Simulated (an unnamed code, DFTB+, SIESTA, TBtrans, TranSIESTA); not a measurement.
# Green-function transport: Ag chain with one bond drawn out by 0.8 Å, part 3 of 5

A study of how the conductance of Ag chain with one bond drawn out by 0.8 Å changes with the level of theory. The current runs along the third cell vector; the first and last atoms are layers of the leads.

SIESTA 5.4.2, TranSIESTA 5.4.2, TBtrans 5.4.2, the unnamed code and DFTB+ 25.1 with libNEGF; PBE, numerical atomic orbitals (DZP), PseudoDojo norm-conserving files converted to PSML; other levels are named step by step (the session's first sound run).

So far, transmission at the Fermi level: step 4 (transmission at zero bias, case PBE, DZP) 0.824; step 5 (unnamed code, PBE, case plane waves) 0.840. Also open channels of the lead: step 4 1.000.

## 6. The open system under bias, bias 0.5 V

This step: PBE, numerical atomic orbitals (DZP), PseudoDojo norm-conserving files converted to PSML; open system by non-equilibrium Green functions (TranSIESTA 5.4.2).

The lower lead's level is set to +0.25 eV and the upper one's to -0.25 eV. The run starts from the density of the voltage before, since a large jump in bias often fails to converge.

File DEV.fdf:

```
SystemLabel DEV
NumberOfAtoms 10
NumberOfSpecies 1
%block ChemicalSpeciesLabel
  1 47 Ag
%endblock ChemicalSpeciesLabel
LatticeConstant 1.0 Ang
%block LatticeVectors
  9.000000 0.000000 0.000000
  0.000000 9.000000 0.000000
  0.000000 0.000000 27.400000
%endblock LatticeVectors
AtomicCoordinatesFormat Ang
%block AtomicCoordinatesAndAtomicSpecies
  4.500000 4.500000 1.330000 1
  4.500000 4.500000 3.990000 1
  4.500000 4.500000 6.650000 1
  4.500000 4.500000 9.310000 1
  4.500000 4.500000 11.970000 1
  4.500000 4.500000 15.430000 1
  4.500000 4.500000 18.090000 1
  4.500000 4.500000 20.750000 1
  4.500000 4.500000 23.410000 1
  4.500000 4.500000 26.070000 1
%endblock AtomicCoordinatesAndAtomicSpecies
XC.Functional GGA
XC.Authors PBE
PAO.BasisSize DZP
PAO.EnergyShift 0.01 Ry
PAO.SplitNorm 0.15
Mesh.Cutoff 300 Ry
ElectronicTemperature 300 K
Spin non-polarized
MaxSCFIterations 120
SCF.MustConverge true
SCF.DM.Tolerance 0.002
SCF.H.Tolerance 0.03 eV
TS.SCF.DM.Tolerance 0.0001
TS.SCF.H.Tolerance 3.675e-04 Ry
SCF.Mixer.Method Pulay
SCF.Mixer.Weight 0.1
SCF.Mixer.History 4
WriteMullikenPop 1
%block kgrid.MonkhorstPack
  1 0 0 0.0
  0 1 0 0.0
  0 0 6 0.0
%endblock kgrid.MonkhorstPack
%block TS.Elecs
  Left
  Right
%endblock TS.Elecs
%block TS.Elec.Left
  HS ELEC.TSHS
  DM-init bulk
  chemical-potential Left
  semi-inf-direction -A3
  electrode-position 1
  bulk true
  Eta 0.0001 eV
  Out-of-core true
  tbt.Out-of-core false
%endblock TS.Elec.Left
%block TS.Elec.Right
  HS ELEC.TSHS
  DM-init bulk
  chemical-potential Right
  semi-inf-direction +A3
  electrode-position end -1
  bulk true
  Eta 0.0001 eV
  Out-of-core true
  tbt.Out-of-core false
%endblock TS.Elec.Right
%block TS.ChemPots
  Left
  Right
%endblock TS.ChemPots
%block TS.ChemPot.Left
  mu V/2
  contour.eq
    begin
      C-Left
      T-Left
    end
%endblock TS.ChemPot.Left
%block TS.Contour.C-Left
  part circle
  from -110.0 eV + V/2 to -10 kT + V/2
  points 40
  method g-legendre
%endblock TS.Contour.C-Left
%block TS.Contour.T-Left
  part tail
  from prev to inf
  points 10
  method g-fermi
%endblock TS.Contour.T-Left
%block TS.ChemPot.Right
  mu -V/2
  contour.eq
    begin
      C-Right
      T-Right
    end
%endblock TS.ChemPot.Right
%block TS.Contour.C-Right
  part circle
  from -110.0 eV - V/2 to -10 kT - V/2
  points 40
  method g-legendre
%endblock TS.Contour.C-Right
%block TS.Contour.T-Right
  part tail
  from prev to inf
  points 10
  method g-fermi
%endblock TS.Contour.T-Right
TS.Elecs.Neglect.Principal true
TS.Contours.Eq.Pole 2.5 eV
%block TS.Contours.nEq
  neq
%endblock TS.Contours.nEq
%block TS.Contour.nEq.neq
  part line
  from -|V|/2 - 5 kT to |V|/2 + 5 kT
  delta 0.02 eV
  method mid-rule
%endblock TS.Contour.nEq.neq
Diag.ParallelOverK true
SaveElectrostaticPotential true
DM.UseSaveDM true
SolutionMethod transiesta
TS.Voltage 0.5 eV
TS.SCF.dQ.Converge false
TS.Contours.nEq.Eta 0.005 eV
```

The run is started by

```
> OMP_NUM_THREADS=1 siesta DEV.fdf > dzp.scf0.5.out
```

The log of the run:

```text
[set-up: chosen lines alone; mixer, timer, moment and ruler lines and repeats of a warning are left out throughout]
                           *  WELCOME TO SIESTA  *
reinit: Reading from file DEV.fdf
reinit: System Label: DEV
Semicore shell(s) with  8 electrons included in the valence for Ag
# WARNING: This information might be incomplete!
siesta: System type = chain
initatomlists: Number of atoms, orbitals, and projectors:     10   190   180
redata: Spin configuration                          = none
redata: Mesh Cutoff                                 =   300.0000 Ry
redata: Max. number of SCF Iter                     =      120
Total number of electrons:   190.000000
siesta: k-grid: Number of k-points = 4
ts: Voltage                                         =    0.5000 Volts
ts: Electronic temperature                          =  300.000000 K
ts: Solution method                                 =    BTD
ts:           >> Electrodes <<
ts: >> Left
ts:   Semi-infinite direction for electrode         = negative wrt. E3
ts:   Chemical shift                                =    0.250000 eV
ts:   Electronic temperature                        =  300.000000 K
ts:   Bulk H, S in electrode region                 =    T
ts: >> Right
ts:   Semi-infinite direction for electrode         = positive wrt. E3
ts:   Chemical shift                                =   -0.250000 eV
ts:   Electronic temperature                        =  300.000000 K
ts:   Bulk H, S in electrode region                 =    T
ts:            >> Residual contour <<
ts:    Number of poles                              =   16
ts:    Number of poles                              =   16
ts:          >> Equilibrium contour <<
ts:         >> non-Equilibrium contour <<
 Left principal cell is perfect!
 Right principal cell is perfect!
Attempting to read DM, EDM from TSDE file... Succeeded...
                     *  WELCOME TO TRANSIESTA  *
InitMesh: MESH = 96 x 96 x 288 = 2654208
InitMesh: Mesh cutoff (required, used) =   300.000   305.342 Ry
[...]
transiesta: Charge distribution, target =    190.00000
Total charge                  [Q]  :    189.97988
Device                        [D]  :     75.66638
Left                          [E1] :    56.64804
Left                 / device [C1] :     0.33273
Right                         [E2] :    56.64804
Right                / device [C2] :     0.33273
Other                         [O]  :      0.35196
Excess charge                [dQ]  : -2.01203E-02
ts-q:         D        E1        C1        E2        C2         dQ
ts-q:    75.632    56.648     0.342    56.648     0.315 -0.637E-01
[...]
iscf     Eharris(eV)        E_KS(eV)     FreeEng(eV)     dDmax    Ef(eV) dHmax(eV)
ts-scf:    1   -50540.872500   -50541.192671   -50541.192671  0.106785 -4.230627  0.491814
ts-q:    75.672    56.648     0.340    56.648     0.322 -0.174E-01
ts-scf:    2   -50541.728819   -50541.458815   -50541.458815  0.027176 -4.230627  0.137398
ts-q:    75.665    56.648     0.338    56.648     0.323 -0.249E-01
ts-scf:    3   -50541.379823   -50541.419701   -50541.419701  0.005295 -4.230627  0.080973
ts-q:    75.666    56.648     0.337    56.648     0.325 -0.242E-01
ts-scf:    4   -50541.429482   -50541.424422   -50541.424422  0.004940 -4.230627  0.042833
ts-q:    75.666    56.648     0.335    56.648     0.326 -0.244E-01
ts-scf:    5   -50541.423713   -50541.424090   -50541.424090  0.004702 -4.230627  0.013700
ts-q:    75.666    56.648     0.335    56.648     0.327 -0.244E-01
ts-scf:    6   -50541.425115   -50541.424601   -50541.424601  0.000410 -4.230627  0.010769
ts-q:    75.666    56.648     0.335    56.648     0.327 -0.242E-01
ts-scf:    7   -50541.428234   -50541.426402   -50541.426402  0.001203 -4.230627  0.002432
ts-q:    75.666    56.648     0.335    56.648     0.327 -0.243E-01
ts-scf:    8   -50541.424928   -50541.425671   -50541.425671  0.000294 -4.230627  0.001465
ts-q:    75.666    56.648     0.335    56.648     0.327 -0.243E-01
ts-scf:    9   -50541.424348   -50541.425013   -50541.425013  0.000321 -4.230627  0.000486
ts-q:    75.666    56.648     0.335    56.648     0.327 -0.243E-01
ts-scf:   10   -50541.424728   -50541.424871   -50541.424871  0.000035 -4.230627  0.000455
SCF Convergence by DM+H criterion
max |DM_out - DM_in|         :     0.0000345154
max |H_out - H_in|      (eV) :     0.0004550943
     Q(TS) - Q(dev)          :    -0.0242735454
SCF cycle converged after 10 iterations
[...]
siesta: E_KS(eV) =           -42147.1863
[...]
Max    0.425689    constrained
[...]
Max    0.425689    constrained
[...]
transiesta: Charge distribution, target =    190.00000
Total charge                  [Q]  :    189.97573
Device                        [D]  :     75.66599
Left                          [E1] :    56.64804
Left                 / device [C1] :     0.33455
Right                         [E2] :    56.64804
Right                / device [C2] :     0.32715
Other                         [O]  :      0.35196
Excess charge                [dQ]  : -2.42735E-02
[...]
siesta: Final energy (eV):
siesta:  Band Struct. =   -6051.129715
siesta:       Kinetic =   14539.524400
siesta:       Hartree =   31052.561643
siesta:         Edftu =       0.000000
siesta:       Eso     =       0.000000
siesta:    Ext. field =       0.000000
siesta:         Exch. =   -5971.518633
siesta:         Corr. =    -334.729604
siesta:     Bulk bias =       0.000000
siesta:   Exch.-corr. =   -6306.248237
siesta:  Ion-electron =  -77417.763896
siesta:       Ion-ion =   -4015.260257
siesta:       Ekinion =       0.000000
siesta: D3 dispersion =       0.000000
siesta:         Total =  -42147.186346
ts:         E-dN  =       0.383066
ts:     Band Stru =   -2417.701066
ts:       Kinetic =    5819.660217
ts:      Ion-elec =  -77092.138237
ts:         Total =  -50541.424871
siesta:         Fermi =      -4.230627
siesta: Atomic forces (eV/Ang):
siesta:      1    0.000000   -0.000000   -0.099940
siesta:      2    0.000000   -0.000000    0.125892
siesta:      3   -0.000000    0.000000    0.252387
siesta:      4    0.000000   -0.000000   -0.198350
siesta:      5    0.000000   -0.000000    0.081084
siesta:      6   -0.000000    0.000000   -0.091276
siesta:      7    0.000000    0.000000   -0.425689
siesta:      8    0.000000   -0.000000    0.249390
siesta:      9   -0.000000   -0.000000    0.110088
siesta:     10   -0.000000   -0.000000   -0.111630
siesta: ----------------------------------------
siesta:    Tot    0.000000   -0.000000   -0.108044
[...]
WARNING: BASIS_ENTHALPY and BASIS_HARRIS_ENTHALPY files are deprecated. They will be removed in future releases.
[...]
Mulliken Atomic Populations:
Atom #   charge [q] valence [e]  Species
     1     0.000000   19.000000  Ag
     2    -0.000559   19.000559  Ag
     3     0.009264   18.990736  Ag
     4    -0.032708   19.032708  Ag
     5     0.026006   18.973994  Ag
     6     0.058853   18.941147  Ag
     7    -0.048988   19.048988  Ag
     8     0.011902   18.988098  Ag
     9     0.000503   18.999497  Ag
    10    -0.000000   19.000000  Ag
--------------------
 Total     0.024274
[...]
dhscf: Vacuum level (max, mean) =    0.302835   -0.005884 eV
[...]
InitMesh               1       0.063       0.063     0.14
[...]
Job completed
Job completed
```

Numbers from this step:

* excess charge of the open region: -0.0243 e

Electrostatic, mean over the points within 1.5 Å of the atoms' projections. The potential energy less that at 0 V, bias 0.5 V by z:

| z (Å) | potential energy less that at 0 V, bias 0.5 V (eV) |
| --- | --- |
| 0.0 | 0.250 |
| 2.5 | 0.216 |
| 5.0 | 0.187 |
| 7.5 | 0.174 |
| 10.0 | 0.0231 |
| 12.5 | 0.0467 |
| 15.0 | -0.109 |
| 17.5 | -0.0483 |
| 20.0 | -0.200 |
| 22.5 | -0.199 |
| 25.0 | -0.221 |

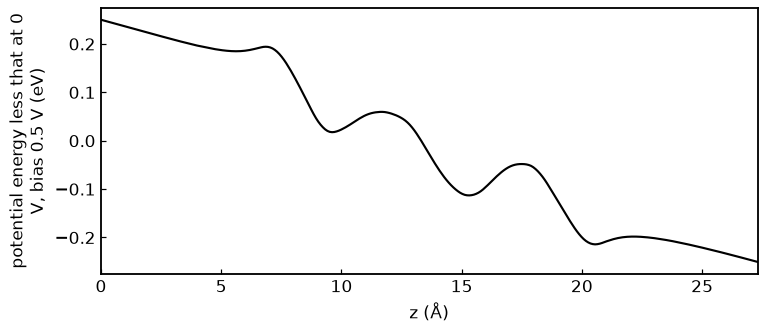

Potential energy less that at 0 V, bias 0.5 V, plotted against z.

The open region is not held to a fixed charge; it ends 0.024 electron under neutrality, which is small. Over a third of the bias falls in the electrode layers or within 2 Å of them; a longer scattering region was not tried.

## 7. Transmission and current under bias, case PBE, DZP, bias 0.5 V

This step: PBE, numerical atomic orbitals (DZP), PseudoDojo norm-conserving files converted to PSML; open system by non-equilibrium Green functions (TBtrans 5.4.2).

The transmission is formed anew from the Hamiltonian under bias, and the current is its integral weighted by the difference of the leads' Fermi functions.

File TBT.fdf:

```
TS.Voltage 0.5 eV
%block TBT.k
  1 0 0 0.0
  0 1 0 0.0
  0 0 1 0.0
%endblock TBT.k
%block TBT.Contour.line
  from -2.0125 eV to 2.0125 eV
  delta 0.025 eV
  method mid-rule
%endblock TBT.Contour.line
TBT.T.Bulk true
TBT.DOS.Gf true
TBT.T.Eig 3
TBT.Elecs.Eta 0.0001 eV
TBT.DOS.A true
TBT.Current.Orb true
%include DEV.fdf
```

The run is started by

```
> OMP_NUM_THREADS=1 tbtrans TBT.fdf > dzp.tbt0.5.out
```

The log of the run:

```text
[set-up: chosen lines alone; mixer, timer, moment and ruler lines and repeats of a warning are left out throughout]
                           *  WELCOME TO TBtrans  *
reinit: Reading from file TBT.fdf
reinit: System Label: DEV
tbt: Number of transport k-points = 1
tbt: Electronic temperature (reference)             =  300.0000 K
tbt: Voltage                                        =    0.5000 Volts
tbt:           >> Electrodes <<
tbt: >> Left
tbt:   Chemical shift                               =    0.250000 eV
tbt:   Electronic temperature                       =  300.000000 K
tbt:   Electrode self-energy imaginary Eta          =  0.1000E-03 eV
tbt: >> Right
tbt:   Chemical shift                               =   -0.250000 eV
tbt:   Electronic temperature                       =  300.000000 K
tbt:   Electrode self-energy imaginary Eta          =  0.1000E-03 eV
ts:              >> TBtrans contour <<
 Left principal cell is perfect!
 Right principal cell is perfect!
Region (4): [A]-device
  [ 4 -- 7 ]
  [ 1 -- 3 ]
  [ 4 -- 5 ]
  [ 8 -- 10 ]
  [ 6 -- 7 ]
Region (3): [TRI] device region
tbt: Estimated file size of DEV.TBT.nc: 2.423 MB
[...]
Currents (ensure entire Fermi function window):
Left -> Right, V [V] / I [A]: 0.500000     V / 0.157059E-04 A
Left -> Right, V [V] / P [W]: 0.500000     V / -.385155E-05 W
```

This step gave:

```yaml
transmission_at_the_fermi_level: 0.8151
current: 3.14e-5 A, both spins
```

One spin; bias 0.5 V; set to 0 where a lead has no channel. The transmission by energy, zero at the mean Fermi level:

```csv
energy (eV),transmission
-2.0000,0.448
-1.9000,0.519
-1.7500,0.281
-1.5000,0
-1.2500,0.00199
-1.0000,0
-0.7500,0.566
-0.5000,0.680
-0.2500,0.761
0.0000,0.815
0.2500,0.846
0.5000,0.861
0.7500,0.870
1.0000,0.879
1.2500,0.889
1.5000,0.902
1.7500,0.917
2.0000,0.933
```

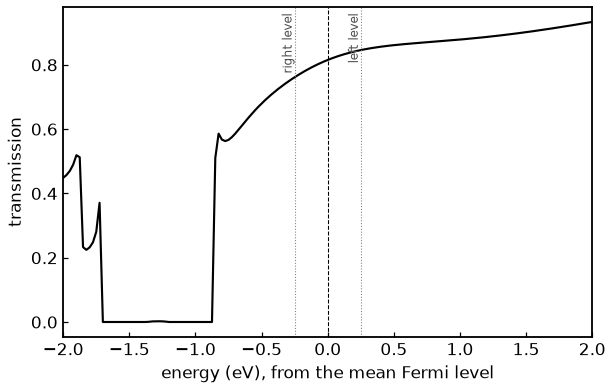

Transmission against energy.

The current is 31.4 μA for both spins, so I/V is 0.811 G0. TBtrans prints one spin, half of that. By hand: Landauer's sum over the window from -0.25 to 0.25 eV: T at five even points is 0.761, 0.791, 0.815, 0.833, 0.846, Simpson's rule gives a mean of 0.811, and I ≈ 77.48 µS × 0.811 × 0.5 V = 31.4 μA, with sharp Fermi edges.

## 8. The open system under bias, bias 1 V

This step: PBE, numerical atomic orbitals (DZP), PseudoDojo norm-conserving files converted to PSML; open system by non-equilibrium Green functions (TranSIESTA 5.4.2).

The bias moves on to 1 V from the last converged density.

DEV.fdf: that of step 6 with these lines changed.

```diff
@@ -133,3 +133,3 @@
 SolutionMethod transiesta
-TS.Voltage 0.5 eV
+TS.Voltage 1.0 eV
 TS.SCF.dQ.Converge false
```

The run is started by

```
> OMP_NUM_THREADS=1 siesta DEV.fdf > dzp.scf1.out
```

The log of the run:

```text
[...]
initatomlists: Number of atoms, orbitals, and projectors:     10   190   180
siesta: k-grid: Number of k-points = 4
ts: Voltage                                         =    1.0000 Volts
Attempting to read DM, EDM from TSDE file... Succeeded...
InitMesh: MESH = 96 x 96 x 288 = 2654208
[...]
iscf     Eharris(eV)        E_KS(eV)     FreeEng(eV)     dDmax    Ef(eV) dHmax(eV)
[...]
ts-scf:    8   -50541.252292   -50541.254459   -50541.254459  0.000427 -4.230627  0.003510
ts-q:    75.667    56.648     0.327    56.648     0.320 -0.383E-01
[...]
ts-q:    75.667    56.648     0.327    56.648     0.320 -0.383E-01
ts-scf:   11   -50541.252260   -50541.252074   -50541.252074  0.000025 -4.230627  0.000388
[...]
SCF Convergence by DM+H criterion
max |DM_out - DM_in|         :     0.0000250867
max |H_out - H_in|      (eV) :     0.0003882879
     Q(TS) - Q(dev)          :    -0.0382775200
SCF cycle converged after 11 iterations
Total charge                  [Q]  :    189.96172
Excess charge                [dQ]  : -3.82775E-02
siesta:         Total =  -42147.013550
siesta:         Fermi =      -4.230627
dhscf: Vacuum level (max, mean) =    0.552848   -0.028255 eV
Job completed
```

This step gave:

* excess charge of the open region: -0.0383 e

Electrostatic, mean over the points within 1.5 Å of the atoms' projections. Table of potential energy less that at 0 V, bias 1 V by z:

| z (Å) | potential energy less that at 0 V, bias 1 V (eV) |
| --- | --- |
| 0 | 0.500 |
| 2 | 0.442 |
| 4 | 0.383 |
| 6 | 0.343 |
| 8 | 0.246 |
| 10 | 0.0453 |
| 12 | 0.113 |
| 14 | -0.175 |
| 16 | -0.274 |
| 18 | -0.158 |
| 20 | -0.417 |
| 22 | -0.407 |
| 24 | -0.424 |
| 26 | -0.467 |

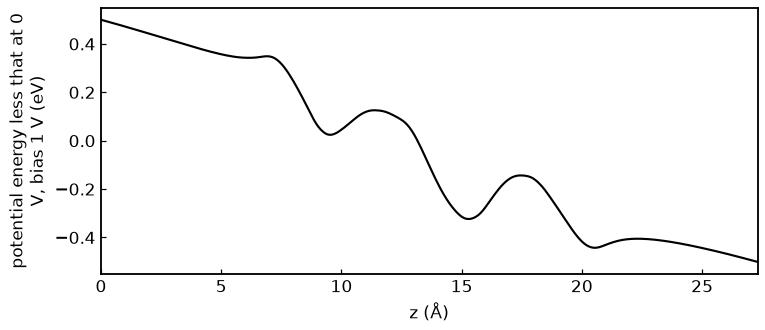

Potential energy less that at 0 V, bias 1 V, plotted against z.

The open region is not held to a fixed charge; it ends 0.038 electron under neutrality, which can shift levels. Over a third of the bias falls in the electrode layers or within 2 Å of them; a longer scattering region was not tried.

## 9. Transmission and current under bias, case PBE, DZP, bias 1 V

This step: PBE, numerical atomic orbitals (DZP), PseudoDojo norm-conserving files converted to PSML; open system by non-equilibrium Green functions (TBtrans 5.4.2).

TBT.fdf: that of step 7 with these lines changed.

```diff
@@ -1,2 +1,2 @@
-TS.Voltage 0.5 eV
+TS.Voltage 1.0 eV
 %block TBT.k
```

The run is started by

```
> OMP_NUM_THREADS=1 tbtrans TBT.fdf > dzp.tbt1.out
```

The log of the run:

```text
[set-up: chosen lines alone; mixer, timer, moment and ruler lines and repeats of a warning are left out throughout]
                           *  WELCOME TO TBtrans  *
reinit: Reading from file TBT.fdf
reinit: System Label: DEV
tbt: Number of transport k-points = 1
tbt: Electronic temperature (reference)             =  300.0000 K
tbt: Voltage                                        =    1.0000 Volts
tbt:           >> Electrodes <<
tbt: >> Left
tbt:   Chemical shift                               =    0.500000 eV
tbt:   Electronic temperature                       =  300.000000 K
[...]
tbt:   Chemical shift                               =   -0.500000 eV
tbt:   Electronic temperature                       =  300.000000 K
tbt:   Electrode self-energy imaginary Eta          =  0.1000E-03 eV
ts:              >> TBtrans contour <<
 Left principal cell is perfect!
 Right principal cell is perfect!
Region (4): [A]-device
  [ 4 -- 7 ]
  [ 1 -- 3 ]
  [ 4 -- 5 ]
  [ 8 -- 10 ]
  [ 6 -- 7 ]
Region (3): [TRI] device region
tbt: Estimated file size of DEV.TBT.nc: 2.423 MB
[...]
Currents (ensure entire Fermi function window):
Left -> Right, V [V] / I [A]:  1.00000     V / 0.290455E-04 A
Left -> Right, V [V] / P [W]:  1.00000     V / -.132638E-04 W
```

One spin; bias 1 V; set to 0 where a lead has no channel. Table of transmission by energy, zero at the mean Fermi level:

```csv
energy (eV),transmission
-2.000,0.215
-1.500,0.00538
-1.000,0.00859
-0.500,0.507
0.000,0.779
0.500,0.883
1.000,0.891
1.500,0.904
2.000,0.932
```

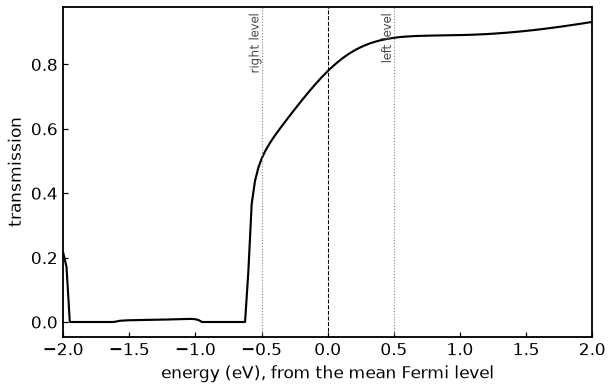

Transmission, plotted against energy.

The current is 58.1 μA for both spins, so I/V is 0.750 G0. TBtrans prints one spin, half of that. By hand: Landauer's sum over the window from -0.5 to 0.5 eV: T at five even points is 0.507, 0.660, 0.779, 0.854, 0.883, Simpson's rule gives a mean of 0.750, and I ≈ 77.48 µS × 0.750 × 1 V = 58.1 μA, with sharp Fermi edges.

## 10. Current against voltage, case PBE, DZP

This step: PBE, numerical atomic orbitals (DZP), PseudoDojo norm-conserving files converted to PSML; open system by non-equilibrium Green functions (SIESTA post-processed).

The currents of all voltages are gathered, beside the estimate that a fixed zero-bias T(E) would give.

Table of current through one cell, both spins by bias:

```csv
bias (V),self-consistent (μA),from the zero-bias transmission (μA)
0.000,0,0
0.500,31.4,31.8
1.000,58.1,62.8
```

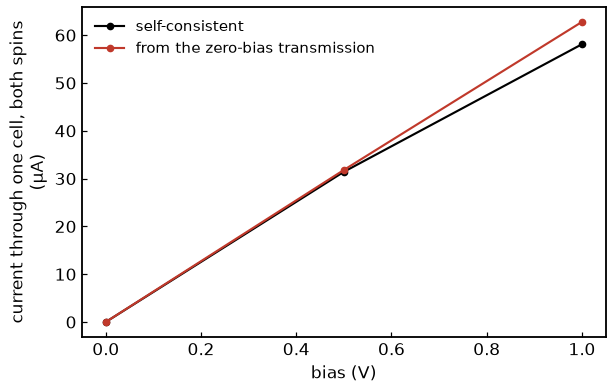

Current through one cell, both spins, plotted against bias.

(Part 3 of 5 ends here.)

[Logs are printed without paths, hosts, clocks, repeated set-up lines and the standing remarks that a program may print on its own settings, such as how far it seeks lower states.]

[Hosts, paths, dates, database ids (printed as entryN), source tags and the programs' standing remarks are cut or masked in the printed files.]

[The hand estimate by Mott's formula is printed only where it lies within 25 % of the full integral.]
